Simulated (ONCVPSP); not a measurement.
**Pseudopotential generation for tin: ONCV, PBE**

Do these settings give a usable potential? It is generated, then checked for transferability, scattering, ghosts and hardness.

The numbers are computed with ONCVPSP 4.0.1 (PBE, scalar-relativistic, spin-unpolarised reference atom).

### 1 Starting point

The settings as typed:

```
element                 : tin (Sn, Z = 50)
type                    : optimised norm-conserving Vanderbilt (ONCV)
frozen core             : [Ar] 3d10
valence charge          : 22
reference configuration : 4s2 4p6 4d10 5s2 5p2
partial waves           : 4s+5s: rc 1.40 bohr, ncon 4, nbas 7, qcut 7.8 1/bohr, 2 projectors; 4p+5p: rc 1.60 bohr, ncon 5, nbas 9, qcut 4.9 1/bohr, 2 projectors; 4d: rc 1.65 bohr, ncon 4, nbas 8, qcut 5.3 1/bohr, 3 projectors, debl 3.5 Ha
local potential         : polynomial inside 1.25 bohr (lpopt 5, dvloc0 0 Ha)
core correction         : Teter function, fcfact 5, rcfact 1.65
```

The nodes and maxima of the atom's own shells, from an earlier all-electron run, set the scale for the radii.

All-electron outer shells of the reference configuration (PBE, scalar-relativistic, ld1.x):

| shell | level (eV) | outermost node (bohr) | outermost maximum (bohr) |
| --- | --- | --- | --- |
| 3p | -698.81 | 0.14 | 0.30 |
| 3d | -473.43 | – | 0.25 |
| 4s | -133.93 | 0.40 | 0.74 |
| 4p | -89.70 | 0.41 | 0.79 |
| 4d | -25.84 | 0.39 | 0.88 |
| 5s | -10.55 | 0.98 | 2.01 |
| 5p | -3.69 | 1.09 | 2.55 |

### 2 Generation

Sn.dat reads:

```
# ATOM AND REFERENCE CONFIGURATION
# atsym  z   nc   nv     iexc    psfile
  Sn 50.00    6    5        4      upf
#
#   n    l    f
    1    0    2.00
    2    0    2.00
    2    1    6.00
    3    0    2.00
    3    1    6.00
    3    2   10.00
    4    0    2.00
    4    1    6.00
    4    2   10.00
    5    0    2.00
    5    1    2.00
#
# PSEUDOPOTENTIAL AND OPTIMIZATION
# lmax
    2
#
#   l,   rc,      ep,       ncon, nbas, qcut
    0    1.40    0.00    4    7    7.80
    1    1.60    0.00    5    9    4.90
    2    1.65    0.00    4    8    5.30
#
# LOCAL POTENTIAL
# lloc, lpopt,  rc(5),   dvloc0
    4    5    1.25    0.00
#
# VANDERBILT-KLEINMAN-BYLANDER PROJECTORs
# l, nproj, debl
    0    2    3.80
    1    2    0.60
    2    3    3.50
#
# MODEL CORE CHARGE
# icmod, fcfact, rcfact
    3    5.00    1.65
#
# LOG DERIVATIVE ANALYSIS
# epsh1, epsh2, depsh
   -6.00    5.00    0.04
#
# OUTPUT GRID
# rlmax, drl
    6.00    0.01
#
# TEST CONFIGURATIONS
# ncnf
    4
# nvcnf
#   n    l    f
    5
    4    0    2.00
    4    1    6.00
    4    2   10.00
    5    0    2.00
    5    1    1.00
#
    5
    4    0    2.00
    4    1    6.00
    4    2   10.00
    5    0    2.00
    5    1    0.00
#
    5
    4    0    2.00
    4    1    6.00
    4    2   10.00
    5    0    1.00
    5    1    0.00
#
    5
    4    0    2.00
    4    1    5.00
    4    2   10.00
    5    0    2.00
    5    1    2.00
#
```

Command:

```sh
$ oncvpsp.x < Sn.dat > Sn.out
```

Output in Sn.out (without the consistency checks and plot data):

```text
ONCVPSP  (Optimized Norm-Conservinng Vanderbilt PSeudopotential)
scalar-relativistic version 4.0.1

#   n    l    f        energy (Ha)
    1    0    2.00    -1.0662547E+03
    2    0    2.00    -1.6096598E+02
    2    1    6.00    -1.4449653E+02
    3    0    2.00    -3.1062333E+01
    3    1    6.00    -2.5680795E+01
    3    2   10.00    -1.7397997E+01
    4    0    2.00    -4.9218508E+00
    4    1    6.00    -3.2964217E+00
    4    2   10.00    -9.4956597E-01
    5    0    2.00    -3.8767815E-01
    5    1    2.00    -1.3576403E-01

Reference configufation results
  iterations    25
  all-electron total energy (Ha)   -6.17720227D+03

Begin loop to  construct optimized pseudo wave functions
and semi-local pseudopoentials for all angular momenta

Calculating optimized projector #   1

 for l=   0

    Fraction of norm inside rc  0.967094
    Optimizing pswf for qcut=   7.80 a_B^-1,  ecut=  30.42 Ha
    Residual kinetic energy error=  8.01D-05 Ha

    Energy error per electron        Cutoff
         Ha          eV             Ha
         0.01000     0.27211       18.30
         0.00100     0.02721       24.91
         0.00010     0.00272       30.46
         0.00001     0.00027       64.23

Calculating optimized projector #   2

 for l=   0

    Fraction of norm inside rc  0.086363
    Optimizing pswf for qcut=   7.80 a_B^-1,  ecut=  30.42 Ha
    Residual kinetic energy error=  1.49D-04 Ha

    Energy error per electron        Cutoff
         Ha          eV             Ha
         0.01000     0.27211       15.84
         0.00100     0.02721       25.13
         0.00010     0.00272       32.04
         0.00001     0.00027       78.81

Calculating optimized projector #   1

 for l=   1

    Fraction of norm inside rc  0.973716
    Optimizing pswf for qcut=   4.90 a_B^-1,  ecut=  11.99 Ha
    Residual kinetic energy error=  8.73D-02 Ha

    Energy error per electron        Cutoff
         Ha          eV             Ha
         0.01000     0.27211       45.57
         0.00100     0.02721       93.47
         0.00010     0.00272      106.15
         0.00001     0.00027      116.86

Calculating optimized projector #   2

 for l=   1

    Fraction of norm inside rc  0.056559
    Optimizing pswf for qcut=   4.90 a_B^-1,  ecut=  11.99 Ha
    Residual kinetic energy error=  1.47D-02 Ha

    Energy error per electron        Cutoff
         Ha          eV             Ha
         0.01000     0.27211       12.76
         0.00100     0.02721       18.54
         0.00010     0.00272       49.42
         0.00001     0.00027       89.98

   Wellstate for l =  2  n =  6
     eigenvalue =   2.5504
     asymptotic potential =   3.0504
     half-point radius =  3.1471

   Wellstate for l =  2  n =  7
     eigenvalue =   6.0504
     asymptotic potential =   6.5504
     half-point radius =  2.8695

Calculating optimized projector #   1

 for l=   2

    Fraction of norm inside rc  0.884909
    Optimizing pswf for qcut=   5.31 a_B^-1,  ecut=  14.09 Ha
    Residual kinetic energy error=  1.29D-01 Ha

    Energy error per electron        Cutoff
         Ha          eV             Ha
         0.01000     0.27211       70.97
         0.00100     0.02721       87.49
         0.00010     0.00272      114.45

Calculating optimized projector #   2

 for l=   2

    Fraction of norm inside rc  0.133274
    Optimizing pswf for qcut=   5.31 a_B^-1,  ecut=  14.09 Ha
    Residual kinetic energy error=  1.60D-01 Ha

    Energy error per electron        Cutoff
         Ha          eV             Ha
         0.01000     0.27211       25.42
         0.00100     0.02721       79.60
         0.00010     0.00272      106.17
         0.00001     0.00027      117.11

Calculating optimized projector #   3

 for l=   2

    Fraction of norm inside rc  0.133162
    Optimizing pswf for qcut=   5.31 a_B^-1,  ecut=  14.09 Ha
    Residual kinetic energy error=  5.69D-01 Ha

    Energy error per electron        Cutoff
         Ha          eV             Ha
         0.01000     0.27211       27.39
         0.00100     0.02721      113.85
         0.00010     0.00272      142.85
         0.00001     0.00027      174.36

Construct Vanderbilt / Kleinmman-Bylander projectors

B matrix Hermiticity error, ll=   0
   1   2    8.2292E-04

  Orthonormal projector coefficients  1.1265E+01  1.9752E+00

B matrix Hermiticity error, ll=   1
   1   2    3.6419E-04

  Orthonormal projector coefficients  7.4683E+00 -4.1554E+00

B matrix Hermiticity error, ll=   2
   1   2   -4.7908E-04
   1   3    7.5419E-04
   2   3    3.2475E-04

  Orthonormal projector coefficients  1.1269E+01 -6.1010E+00 -4.0002E+00

Model core correction analysis
  based on d2Exc/dn_idn_j

d2excae - all-electron derivatives

   -3.540356D-02   -3.215368D-02   -2.363178D-02   -2.442210D-03
   -1.209593D-03
   -3.215380D-02   -3.032038D-02   -2.383327D-02   -2.851232D-03
   -1.253863D-03
   -2.363196D-02   -2.383336D-02   -2.243287D-02   -6.464455D-03
   -2.778166D-03
   -2.442141D-03   -2.851067D-03   -6.464000D-03   -2.582031D-02
   -2.049518D-02
   -1.209594D-03   -1.253824D-03   -2.777884D-03   -2.049358D-02
   -2.344437D-02

d2excps - pseudofunction derivatives with no core correction

   -5.500633D-02   -3.665777D-02   -1.974687D-02   -4.693793D-03
   -1.783458D-03
   -3.665941D-02   -3.401758D-02   -2.322399D-02   -3.263238D-03
   -1.552933D-03
   -1.974682D-02   -2.322411D-02   -2.435045D-02   -6.182553D-03
   -2.665900D-03
   -4.695658D-03   -3.263126D-03   -6.182122D-03   -2.580311D-02
   -2.045433D-02
   -1.783653D-03   -1.552912D-03   -2.665615D-03   -2.045273D-02
   -2.343438D-02

rms 2nd derivative error    4.402930E-03

rmatch, rhocmatch    0.5646   30.7709

Teter function model core charge with specified parameters

d2excps - pseudofunction derivatives with core correction

   -2.865278D-02   -2.498455D-02   -1.626207D-02   -2.266432D-03
   -1.063906D-03
   -2.498452D-02   -2.598219D-02   -2.042450D-02   -2.377611D-03
   -1.102000D-03
   -1.626199D-02   -2.042444D-02   -2.343122D-02   -5.962673D-03
   -2.510353D-03
   -2.266356D-03   -2.377456D-03   -5.962241D-03   -2.555756D-02
   -2.039286D-02
   -1.063894D-03   -1.101956D-03   -2.510068D-03   -2.039125D-02
   -2.340746D-02

rms 2nd derivative error    3.472124E-03

Pseudoatom total energy -208.716424

Diagnostic tests using Vanderbilt-Kleinman-Bylander pseudopotentials
  1 or more projectors used as specified by nproj input data

   l    rcore       rmatch      e in        delta e   norm test  slope test

   0   1.4015216   1.4440749  -4.9218508   0.0000111   1.0002457   1.0002221
   0   1.4015216   1.4440749  -0.3876781   0.0000096   1.0000608   1.0000456

   1   1.6082493   1.6570792  -3.2964217  -0.0000013   1.0002229   1.0002100
   1   1.6082493   1.6570792  -0.1357640   0.0000047   1.0000399   1.0000342

   2   1.6570792   1.7073917  -0.9495660  -0.0000082   1.0001563   1.0001674
   2   1.6570792   1.7073917   2.5504340   0.0000732   1.0003016   1.0003016
   2   1.6570792   1.7073917   6.0504340   0.0000366   1.0004480   1.0004480

 Testing for bound ghosts
   n   l    E NL Schr. Eq   E Basis Diag.   E Cutoff

   1   0       -4.921840       -4.921838     97.20
   2   0       -0.387669       -0.336873     97.20

   2   1       -3.296423       -3.296417    153.83
   3   1       -0.135759       -0.066093    153.83

   3   2       -0.949574       -0.949489    161.85

 Testing for highly-localized positive-energy ghosts
       l    <radius>/rc     E Basis Diag.   E Cutoff

Test configuration 0

   n   l     f        eae           eps        diff
   1   0  2.0000-1066.25467375
   2   0  2.0000 -160.96597558
   2   1  6.0000 -144.49652697
   3   0  2.0000  -31.06233310
   3   1  6.0000  -25.68079503
   3   2 10.0000  -17.39799707
   4   0  2.0000   -4.92185075   -4.92183969    1.11D-05
   4   1  6.0000   -3.29642165   -3.29642294   -1.29D-06
   4   2 10.0000   -0.94956597   -0.94957418   -8.21D-06
   5   0  2.0000   -0.38767815   -0.38766855    9.60D-06
   5   1  2.0000   -0.13576403   -0.13575930    4.72D-06

    Total energies and differences
      AE_ref= -6.17720227D+03  AE_tst= -6.17720227D+03  dif=  0.00D+00
      PS_ref= -2.08716424D+02  PS_tst= -2.08716424D+02  dif=  9.09D-13
      PSP excitation error= -9.09D-13

Test configuration 1

   n   l     f        eae           eps        diff
   1   0  2.0000-1066.55068153
   2   0  2.0000 -161.26053810
   2   1  6.0000 -144.79125816
   3   0  2.0000  -31.35649982
   3   1  6.0000  -25.97497354
   3   2 10.0000  -17.69213282
   4   0  2.0000   -5.21546190   -5.21592589   -4.64D-04
   4   1  6.0000   -3.59004514   -3.59034380   -2.99D-04
   4   2 10.0000   -1.24234697   -1.24249684   -1.50D-04
   5   0  2.0000   -0.65457098   -0.65457414   -3.16D-06
   5   1  1.0000   -0.37688501   -0.37688334    1.67D-06

    Total energies and differences
      AE_ref= -6.17720227D+03  AE_tst= -6.17694963D+03  dif=  2.53D-01
      PS_ref= -2.08716424D+02  PS_tst= -2.08463727D+02  dif=  2.53D-01
      PSP excitation error= -5.47D-05

Test configuration 2

   n   l     f        eae           eps        diff
   1   0  2.0000-1066.90399174
   2   0  2.0000 -161.61071842
   2   1  6.0000 -145.14177741
   3   0  2.0000  -31.70583312
   3   1  6.0000  -26.32432809
   3   2 10.0000  -18.04140377
   4   0  2.0000   -5.56333951   -5.56511213   -1.77D-03
   4   1  6.0000   -3.93780369   -3.93884969   -1.05D-03
   4   2 10.0000   -1.58788824   -1.58833239   -4.44D-04
   5   0  2.0000   -0.95884427   -0.95894764   -1.03D-04

    Total energies and differences
      AE_ref= -6.17720227D+03  AE_tst= -6.17643687D+03  dif=  7.65D-01
      PS_ref= -2.08716424D+02  PS_tst= -2.07950827D+02  dif=  7.66D-01
      PSP excitation error= -1.93D-04

Test configuration 3

   n   l     f        eae           eps        diff
   1   0  2.0000-1067.35626714
   2   0  2.0000 -162.05694049
   2   1  6.0000 -145.58836272
   3   0  2.0000  -32.15155356
   3   1  6.0000  -26.77004380
   3   2 10.0000  -18.48691268
   4   0  2.0000   -6.00630796   -6.01350510   -7.20D-03
   4   1  6.0000   -4.38002415   -4.38377275   -3.75D-03
   4   2 10.0000   -2.02354475   -2.02486378   -1.32D-03
   5   0  1.0000   -1.32156155   -1.32249026   -9.29D-04

    Total energies and differences
      AE_ref= -6.17720227D+03  AE_tst= -6.17529867D+03  dif=  1.90D+00
      PS_ref= -2.08716424D+02  PS_tst= -2.06811954D+02  dif=  1.90D+00
      PSP excitation error= -8.65D-04

Test configuration 4

   n   l     f        eae           eps        diff
   1   0  2.0000-1066.99737308
   2   0  2.0000 -161.66280967
   2   1  6.0000 -145.19797209
   3   0  2.0000  -31.74314522
   3   1  6.0000  -26.36190488
   3   2 10.0000  -18.07856901
   4   0  2.0000   -5.53017154   -5.55164618   -2.15D-02
   4   1  5.0000   -3.88993609   -3.89802824   -8.09D-03
   4   2 10.0000   -1.50045114   -1.49032763    1.01D-02
   5   0  2.0000   -0.74459273   -0.74598606   -1.39D-03
   5   1  2.0000   -0.43666546   -0.43709641   -4.31D-04

    Total energies and differences
      AE_ref= -6.17720227D+03  AE_tst= -6.17361841D+03  dif=  3.58D+00
      PS_ref= -2.08716424D+02  PS_tst= -2.05126206D+02  dif=  3.59D+00
      PSP excitation error= -6.36D-03
```

Run time: 4.9 s. Hardware: 1 thread, shared host.

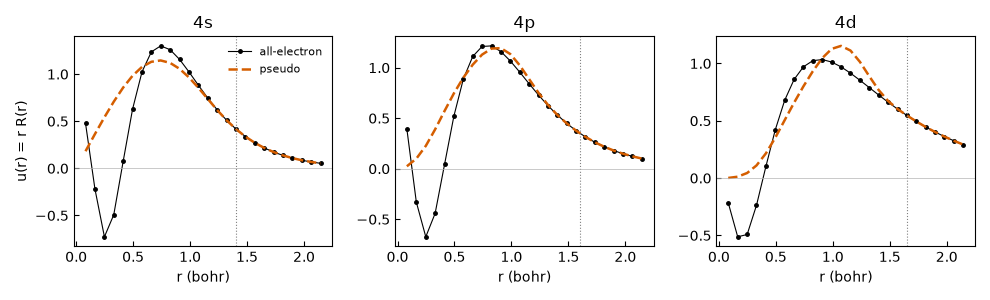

Bound waves of the atom and their pseudo partners (4s, 4p, 4d), with the matching radii dotted. The curves join 26 sampled radii, too few to resolve the innermost nodes.

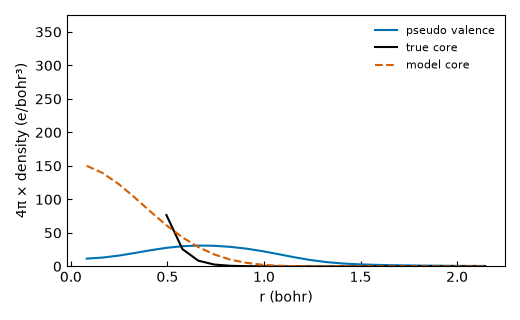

Valence density, true core and model core. The true core is left out near the nucleus, where the program caps it.

### 3 Transferability, from the output's test configurations

The tests as a table, with energies relative to 4s2 4p6 4d10 5s2 5p2.

```tsv
valence configuration	charge	ΔE all-electron (eV)	error AE − PS (meV)
4s2 4p6 4d10 5s2 5p1	+1	6.875	-1.5
4s2 4p6 4d10 5s2 5p0	+2	20.828	-5.3
4s2 4p6 4d10 5s1 5p0	+3	51.800	-24
4s2 4p5 4d10 5s2 5p2	+1	97.522	-173
```

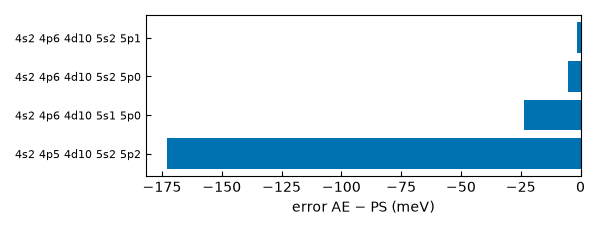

Error of the potential in each test configuration.

### 4 Does it scatter like the atom?

Taken from the files of the generation run. The phase is arctan(r·R′/R) of the radial function R, unwrapped, with energies in Ha. A pole is an energy at which the radial function vanishes at the test radius. The pseudo phase is shifted by a multiple of π to meet the all-electron one at the reference energy. Levels narrower than the energy grid can be missing from the poles. The last column is the largest difference on the grid between −0.5 and +0.5 Ha.

| channel | radius (bohr) | reference (Ha) | poles AE | poles PS | window around the reference with phases within 0.05 rad (Ha) | largest difference near zero (rad) |
| --- | --- | --- | --- | --- | --- | --- |
| s | 1.42 | -0.39 | -4.47 | -4.47 | the whole range | 0.000 |
| p | 1.63 | -0.14 | -3.04 | -3.04 | the whole range | 0.000 |
| d | 1.68 | -0.95 | -0.42 | -0.42 | the whole range | 0.000 |

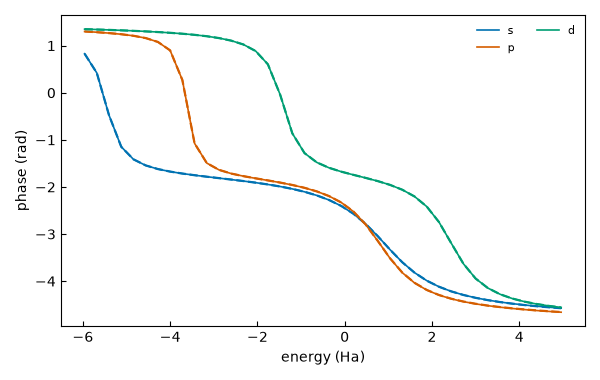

Phases by channel: all-electron solid, pseudo dashed.

### 5 Plane-wave cutoff and ghosts

Read off the output, the cutoffs (Ha) at which the residual kinetic energy of the hardest occupied pseudo-wave falls to 1 and 0.1 mHa per electron: 93 Ha and 114 Ha.

The program's own ghost test: no bound ghost flagged; no localised positive-energy state flagged.

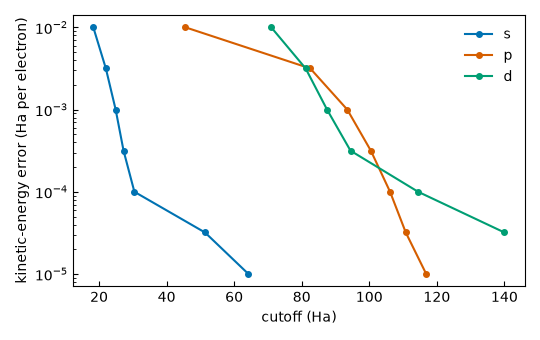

Convergence profile of the first projector's wave in each channel.

### 6 Results

```
                                                quantity                               value
  cutoffs for 1 and 0.1 mHa per electron, occupied waves                    93 Ha and 114 Ha
                                            bound ghosts                          none found
                                          GHOST(+) flags                  none at low energy
                            largest test error (AE − PS)  -173 meV, for 4s2 4p5 4d10 5s2 5p2
largest phase difference near zero energy, channels read                           0.000 rad
 rms error of d²Exc/dn², without and with the model core                   4.40 and 3.47 mHa
```

What this shows: The worst unpolarised test, 4s2 4p5 4d10 5s2 5p2, is off by 173 meV on 97.5 eV; by total energies transferability rates as fair for so large an energy. That test lies far up in energy; among those under 40 eV, nearer to bonding, the largest error is 5.3 meV. The potential is very hard: the looser tolerance needs 93 Ha. The program's ghost test flags no bound state. Near zero energy the phases of the channels with partial waves agree within 0.001 rad. All of this concerns the isolated atom, not yet a solid.
